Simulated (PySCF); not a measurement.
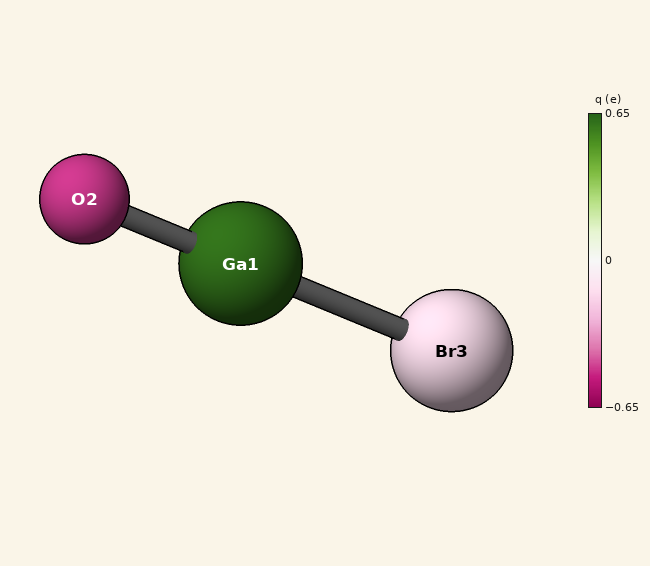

Atoms are coloured by their Mulliken charges. The computed structure is the end point of a PBE0/def2-TZVP optimisation. Properties computed with RKS-based PBE0, Ga def2-TZVP, O def2-TZVP, Br def2-TZVP; non-relativistic; density fitting (PySCF 2.14.0).

Give the Mulliken charges atom by atom.

| atom | value (e) |
| --- | --- |
| Ga1 | 0.60 |
| O2 | −0.47 |
| Br3 | −0.13 |

Mulliken values depend strongly on the basis set and can even reverse the polarity of a bond.

The PySCF run behind this (3 atoms in its input) took 22 s (wall time) on 4 threads (processor not recorded).
